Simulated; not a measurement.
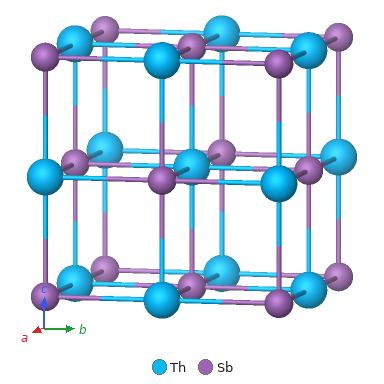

System: ThSb, space group Fm-3m (No. 225). The picture shows the conventional cell.

Structure:
```
Th Sb
1.0
     0.00000    3.18918    3.18918
     3.18918    0.00000    3.18918
     3.18918    3.18918    0.00000
Th Sb
1 1
Direct
  0.50000 0.50000 0.50000
  0.00000 0.00000 0.00000
```

Calculation: periodic Kohn-Sham DFT of a crystal at fixed atoms, scaled to the stated factor times the given cell; pressure positive in compression, energy less spherical unpolarised free atoms. Level: LDA, no spin-orbit coupling.

method all-electron LAPW; relativity scalar; k mesh 10×10×10; occupations Fermi–Dirac; smearing width 0.03 eV; basis error target 1 (meV/atom); nucleus Gaussian.

V(given) is 32.44 Å³/atom.

Predict the energy less free atoms and pressure against V/V(given). The V/V(given) takes the values 0.96, 0.98, 1.00, 1.02, 1.04.

The energy less free atoms rises from −7.3570 eV/atom at V/V(given) 0.96 to −7.2850 eV/atom at 1.04. The pressure falls from −1.403 GPa at V/V(given) 0.96 to −7.056 GPa at 1.04.

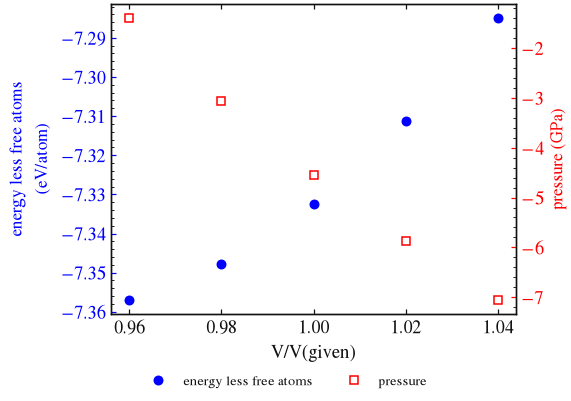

Limits of the calculation: no spin-orbit coupling on heavy atoms; the volumes run don't bracket the minimum of the energy, so any equilibrium value is extrapolated.

Time and hardware: 5 timed runs behind this (inputs of 2 atoms) took 7.6 to 11 s of wall time each (median 8 s), on one thread (processor not recorded). The program was a development build.
